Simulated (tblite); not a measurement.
## Run report: CH6SSn, energy and gradient calculation

The run: energy and gradient calculation of CH6SSn (Sn(SMe)H3), SMILES [H][Sn]([H])([H])[S]C. Method and program: GFN2-xTB, R-SCC (tblite 0.8.0).

The geometry comes from this level: GFN2-xTB.

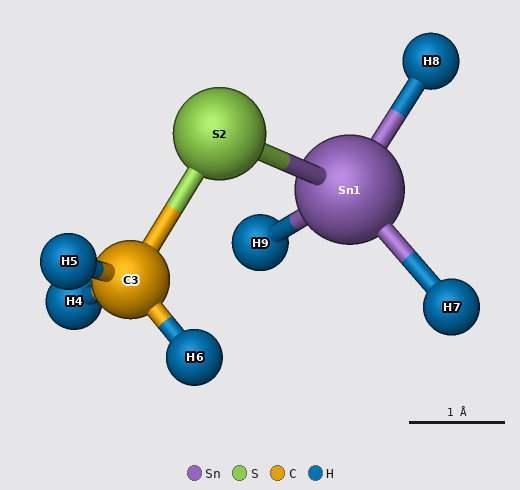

Figure 1. The input geometry (ball-and-stick view, seen at a tilt; atoms are numbered from 1 in the order of the input). Sticks mark near contacts. Bond lengths as drawn: C–H 1.08 to 1.09 Å, C–S 1.82 Å, H–Sn 1.66 to 1.68 Å and S–Sn 2.40 Å.

**Input (xtb_job.py)**
```python
# GFN2-xTB energy and gradient with ASE
import json
import numpy as np
from ase import Atoms
from ase.units import Bohr
from tblite.ase import TBLite
from ase.units import kJ, mol as mol_
from ase.units import Debye

system = Atoms(["Sn", "S", "C", "H", "H", "H", "H", "H", "H"], positions=Bohr * np.array([
    [-0.699010, 1.615036, -2.481078],
    [-0.768382, 1.490257, 2.043701],
    [0.668207, -1.567433, 2.664079],
    [-0.466441, -3.064474, 1.840896],
    [0.703243, -1.764040, 4.704171],
    [2.581082, -1.621083, 1.930639],
    [2.277422, 1.626128, -3.591595],
    [-2.173544, 4.233516, -3.407214],
    [-2.122578, -0.947924, -3.703599],
]))
start = system.get_positions()

system.calc = TBLite(method="GFN2-xTB", charge=0, accuracy=0.1)
print(f"E: {system.get_potential_energy() / (kJ / mol_):.6f} kJ/mol")
print(f"Dipole: {np.linalg.norm(system.get_dipole_moment()) / Debye:.4f} D")
for a, q in zip(system, system.get_charges()):
    print(f"{a.symbol}{a.index + 1} {q:+.4f}")
print("Forces (eV/angstrom):")
for a, F in zip(system, system.get_forces()):
    print(f"{a.symbol:<2} {F[0]:11.6f} {F[1]:11.6f} {F[2]:11.6f}")
json.dump(dict(energy=system.get_potential_energy(), forces=system.get_forces().tolist(), dipole=system.get_dipole_moment().tolist(), charges=system.get_charges().tolist(),
               symbols=system.get_chemical_symbols(), start=start.tolist(), final=system.positions.tolist()), open("results.json", "w"))
```

Launched with:
```bash
python xtb_job.py
```

**What the program printed**
```
------------------------------------------------------------
  cycle        total energy    energy error   density error
------------------------------------------------------------
      1     -10.48830723671  -1.0562444E+01   4.7107871E-01
      2     -10.49966584302  -1.1358606E-02   1.3642347E-01
      3     -10.51576698436  -1.6101141E-02   2.2679439E-01
      4     -10.53566245702  -1.9895473E-02   1.5591379E-02
      5     -10.53546437741   1.9807960E-04   2.5407924E-02
      6     -10.53568262228  -2.1824487E-04   1.0436537E-02
      7     -10.53572999265  -4.7370368E-05   2.5669349E-03
      8     -10.53573099190  -9.9925129E-07   7.2484455E-04
      9     -10.53573137021  -3.7831164E-07   2.5245953E-04
     10     -10.53573139073  -2.0520709E-08   4.7108512E-05
     11     -10.53573139102  -2.9210234E-10   2.2675774E-05
     12     -10.53573139104  -1.5333512E-11   1.6614607E-05
     13     -10.53573139109  -4.6266990E-11   7.6061639E-06
     14     -10.53573139110  -1.3121948E-11   6.7981686E-07
------------------------------------------------------------

 total:                                   0.009 sec
E: -27661.558961 kJ/mol
Dipole: 2.0569 D
Sn1 +0.1087
S2 -0.2524
C3 -0.0364
H4 +0.0424
H5 +0.0552
H6 +0.0422
H7 +0.0110
H8 +0.0187
H9 +0.0106
Forces (eV/angstrom):
Sn    0.023750    0.005402   -0.003517
S    -0.005398   -0.002924    0.012118
C    -0.007674   -0.015791   -0.001364
H     0.007315    0.008951    0.006889
H    -0.005503    0.003487   -0.005856
H     0.007358    0.007841   -0.005312
H    -0.003678   -0.008797    0.001000
H    -0.008558   -0.003859   -0.001444
H    -0.007612    0.005690   -0.002513
```

**Key numbers**

- outcome: converged
- total energy: −10.535731 hartree
- largest force: 0.025 eV/Å
- dipole moment: 2.06 D
- hardware: 1 thread of Intel Xeon @ 2.50GHz (Skylake/Cascade Lake), 189 GiB of memory available, shared host
- peak memory: 0.068 GiB

The tblite run behind this (9 atoms in its input) took 0.42 s of wall time on one thread of Intel Xeon at 2.5 GHz (Skylake/Cascade Lake). The machine was shared with other jobs, which can slow a run.
